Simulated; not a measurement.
**SiF$_{3}$: geometry relaxation**

SiF$_{3}$, multiplicity 2, computed with wB97X-V/def2-SVP, UKS.

Figures and captions count atoms from 1; the log counts them from 0 in places.

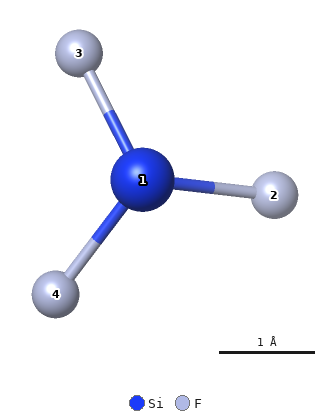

The input geometry (ball-and-stick view, seen on its broad side; atoms are numbered from 1 in the order of the input). Bond lengths as drawn: F–Si 1.56 Å.

Key numbers

```tsv
quantity	value
outcome	converged
total energy	−588.657686 hartree
basis functions	60
largest force	0.000 eV/Å
⟨S²⟩	0.751
SCF solution under orbital rotations	stable
dipole moment	1.42 D
hardware	1 thread of Arm Neoverse V2, 128 GiB of memory available, shared host
wall time	39 s
peak memory	0.23 GiB
```

Input file
```yaml
crystal:
  periodic: [false, false, false]
  atoms:
    - {symbol: Si, position_ang: [0.000000, -0.000000, -0.000000]}
    - {symbol: F, position_ang: [-1.047100, 1.144420, 0.181750]}
    - {symbol: F, position_ang: [-0.477230, -0.967810, -1.129040]}
    - {symbol: F, position_ang: [1.381130, 0.615320, -0.391170]}
basis:
  gaussian: {orbitals: def2-SVP}
magnetization: {spin_polarized: true, initial_magnetization: 1}
hamiltonian: {xc: {name: wB97X-V}}
relax: {}
```

Command:
```bash
dft run job.yaml --threads 1 --pin off --max-ram 3480MiB --events-out events.jsonl --progress --plain --runs-dir runs
```

The program's output
```
The last accepted step is kept in runs//last_step.txt (removed where the run ends without a failure and the disk answers)
Functional definition: wB97X-V
  name "wB97X-V"
  parameter omega = 0.3/bohr
  parameter cx = 0.167
  parameter cx1 = 0.603
  parameter cx2 = 1.194
  parameter css0 = 0.556
  parameter css1 = -0.257
  parameter cos0 = 1.219
  parameter cos1 = -1.850
  parameter b = 6.0
  parameter c = 0.01
  exchange = spin_sum(e_x_unif_sr(omega)*poly(b97_u_x, 1 - cx, cx1, cx2)) + cx*exact_x_sr(omega) + exact_x_lr(omega)
  correlation = spin_sum(e_c_pw_same_spin*poly(b97_u_same, css0, css1))
      + integral(e_c_pw_opposite_spin*poly(b97_u_opposite, cos0, cos1)) + vv10(b, c)
584 factors; integrals over basis functions are off by at most 3.9e-4 eV
177 factors; integrals over basis functions are off by at most 4.8e-7 eV
mean field evaluation 1: about -16014.6826 eV, gradient 3.1e1 eV
mean field evaluation 2: about -16014.9246 eV, gradient 3.3e1 eV
mean field evaluation 4: about -16018.0278 eV, gradient 4.1e-1 eV
mean field evaluation 8: about -16018.0322 eV, gradient 4.9e-3 eV
mean field -16018.03216649 eV, -588.6518247065 hartree, gradient 2.6e-5 eV, S^2 0.750868; 0 other end points of the search recorded, 0 dependent functions left out
the calculation of the forces begins
reference -16018.03216666 eV, -588.6518247124 hartree; 21, 20 occupied and 39, 40 virtual orbitals, 584 factors
relax step   1: F+E_penalty+E_count = -16018.03216649 eV  Δ(F+E_penalty+E_count) = +0.000e0 eV  max|allowed force component| = 2.232e0 eV/Å  Δτ_max = 0.0000 Å  (24 SCF iters, accepted)
these checks for a lower state are left out or cut short: starts, cluster_reference, orbital_swaps, neighbouring_geometries, increment
584 factors; integrals over basis functions are off by at most 4.1e-4 eV
177 factors; integrals over basis functions are off by at most 4.9e-7 eV
mean field evaluation 16: about -16018.1381 eV, gradient 1.5e-2 eV
mean field -16018.14262218 eV, -588.6558838782 hartree, gradient 3.4e-5 eV, S^2 0.750966; 0 other end points of the search recorded, 0 dependent functions left out
the calculation of the forces begins
reference -16018.14262228 eV, -588.6558838816 hartree; 21, 20 occupied and 39, 40 virtual orbitals, 584 factors
relax step   2: F+E_penalty+E_count = -16018.14262218 eV  Δ(F+E_penalty+E_count) = -1.105e-1 eV  max|allowed force component| = 1.217e0 eV/Å  Δτ_max = 0.0221 Å  (27 SCF iters, accepted)
these checks for a lower state are left out or cut short: starts, cluster_reference, orbital_swaps, neighbouring_geometries, increment
584 factors; integrals over basis functions are off by at most 4.3e-4 eV
177 factors; integrals over basis functions are off by at most 5.0e-7 eV
mean field -16018.19122704 eV, -588.6576700736 hartree, gradient 3.7e-5 eV, S^2 0.751112; 0 other end points of the search recorded, 0 dependent functions left out
the calculation of the forces begins
reference -16018.19122704 eV, -588.6576700738 hartree; 21, 20 occupied and 39, 40 virtual orbitals, 584 factors
relax step   3: F+E_penalty+E_count = -16018.19122704 eV  Δ(F+E_penalty+E_count) = -4.860e-2 eV  max|allowed force component| = 7.908e-2 eV/Å  Δτ_max = 0.0283 Å  (27 SCF iters, accepted)
these checks for a lower state are left out or cut short: starts, cluster_reference, orbital_swaps, neighbouring_geometries, increment
584 factors; integrals over basis functions are off by at most 4.3e-4 eV
177 factors; integrals over basis functions are off by at most 5.0e-7 eV
mean field -16018.19165502 eV, -588.6576858018 hartree, gradient 1.2e-5 eV, S^2 0.751119; 0 other end points of the search recorded, 0 dependent functions left out
the calculation of the forces begins
reference -16018.19165503 eV, -588.6576858020 hartree; 21, 20 occupied and 39, 40 virtual orbitals, 584 factors
relax step   4: F+E_penalty+E_count = -16018.19165502 eV  Δ(F+E_penalty+E_count) = -4.280e-4 eV  max|allowed force component| = 1.180e-2 eV/Å  Δτ_max = 0.0032 Å  (24 SCF iters, accepted)
these checks for a lower state are left out or cut short: starts, cluster_reference, orbital_swaps, neighbouring_geometries, increment
584 factors; integrals over basis functions are off by at most 4.3e-4 eV
177 factors; integrals over basis functions are off by at most 5.0e-7 eV
mean field evaluation 32: about -16018.1917 eV, gradient 5.5e-2 eV
mean field -16018.19166845 eV, -588.6576862952 hartree, gradient 2.3e-5 eV, S^2 0.751120; 0 other end points of the search recorded, 0 dependent functions left out
the calculation of the forces begins
reference -16018.19166845 eV, -588.6576862954 hartree; 21, 20 occupied and 39, 40 virtual orbitals, 584 factors
relax step   5: F+E_penalty+E_count = -16018.19166845 eV  Δ(F+E_penalty+E_count) = -1.343e-5 eV  max|allowed force component| = 2.944e-4 eV/Å  Δτ_max = 0.0007 Å  (20 SCF iters, accepted)
```

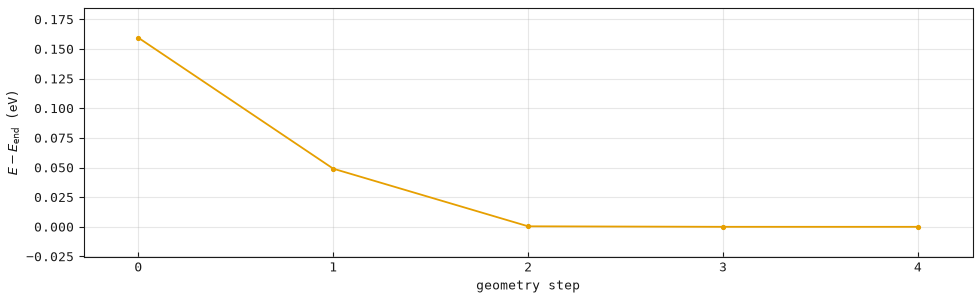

Progress of the relaxation, step by step (the first geometry is step 0 here and step 1 in the log).

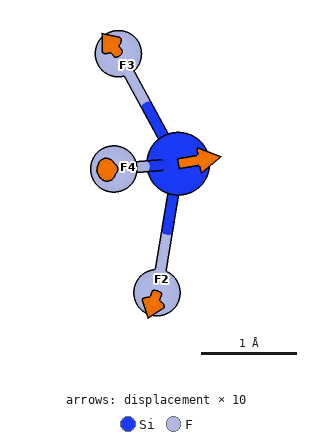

The starting structure with the displacements as orange arrows, magnified 10 times (ball-and-stick view, seen at an oblique angle). The two geometries are laid on each other by the best rigid fit. The energy falls by 0.160 eV in 4 geometry steps. Largest force component: 2.2 eV/Å at the start, 0.00029 eV/Å at the end. Si1 moves most after the best rigid fit: 0.047 Å. By element the largest moves are Si 0.047 Å, F 0.033 Å. Among the contacts that change: Si1–F2 1.562 → 1.611 Å. (Atoms are counted from 1 in the order of the input.)

```
584 factors; integrals over basis functions are off by at most 4.3e-4 eV
177 factors; integrals over basis functions are off by at most 5.0e-7 eV
mean field -16018.19166845 eV, -588.6576862952 hartree, gradient 2.3e-5 eV, S^2 0.751120; 1 other end points of the search recorded, 0 dependent functions left out
the calculation of the forces begins
reference -16018.19166845 eV, -588.6576862954 hartree; 21, 20 occupied and 39, 40 virtual orbitals, 584 factors
Total energy: -16018.19166845 eV, -588.6576862954 hartree
Atom 0 at     0.004322    -0.023885     0.040363 Å, force     0.000039    -0.000186     0.000294 eV/Å
Atom 1 at    -1.068346     1.169835     0.180741 Å, force    -0.000040     0.000088    -0.000083 eV/Å
Atom 2 at    -0.487191    -0.984273    -1.156034 Å, force    -0.000030     0.000022    -0.000118 eV/Å
Atom 3 at     1.408016     0.630253    -0.403530 Å, force     0.000031     0.000075    -0.000093 eV/Å
Dipole moment:     0.027104    -0.149908     0.253372 e Å
```

Trajectory as extended XYZ (Å, eV, eV/Å), 5 frames, from step=1 to step=5
```
4
Properties=species:S:1:pos:R:3:forces:R:3 step=1 energy=-16018.03217
Si    0.0000    0.0000    0.0000    0.2389  -1.3204   2.2320
F    -1.0471    1.1444    0.1817   -1.3568   1.5654   0.0585
F    -0.4772   -0.9678   -1.1290   -0.6286  -1.1342  -1.6168
F     1.3811    0.6153   -0.3912    1.7465   0.8892  -0.6736
4
Properties=species:S:1:pos:R:3:forces:R:3 step=2 energy=-16018.14262
Si    0.0020   -0.0112    0.0190    0.1303  -0.7199   1.2169
F    -1.0558    1.1553    0.1805   -0.7296   0.8445   0.0255
F    -0.4814   -0.9740   -1.1409   -0.3384  -0.6059  -0.8746
F     1.3920    0.6219   -0.3970    0.9377   0.4813  -0.3678
4
Properties=species:S:1:pos:R:3:forces:R:3 step=3 energy=-16018.19123
Si    0.0046   -0.0256    0.0432    0.0008  -0.0045   0.0077
F    -1.0659    1.1681    0.1782   -0.0558   0.0504   0.0323
F    -0.4862   -0.9806   -1.1552   -0.0242  -0.0669  -0.0405
F     1.4043    0.6299   -0.4046    0.0791   0.0210   0.0005
4
Properties=species:S:1:pos:R:3:forces:R:3 step=4 energy=-16018.19166
Si    0.0044   -0.0243    0.0410   -0.0003   0.0017  -0.0029
F    -1.0679    1.1696    0.1803   -0.0081   0.0067   0.0061
F    -0.4870   -0.9836   -1.1559   -0.0034  -0.0107  -0.0046
F     1.4074    0.6302   -0.4038    0.0118   0.0023   0.0014
4
Properties=species:S:1:pos:R:3:forces:R:3 step=5 energy=-16018.19167
Si    0.0043   -0.0239    0.0404    0.0000  -0.0002   0.0003
F    -1.0683    1.1698    0.1807    0.0000   0.0001  -0.0001
F    -0.4872   -0.9843   -1.1560    0.0000   0.0000  -0.0001
F     1.4080    0.6303   -0.4035    0.0000   0.0001  -0.0001
```

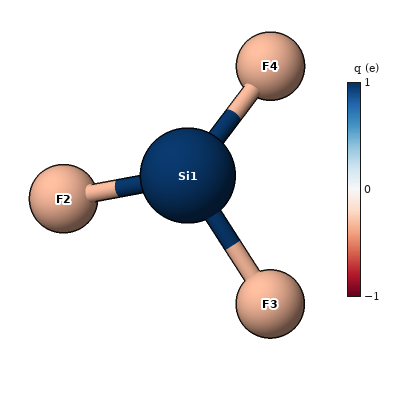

Mulliken charges, as the colour of each atom (ball-and-stick view, seen at an oblique angle; atoms are numbered from 1 in the order of the input). By element: Si +0.96 and F −0.32 e.
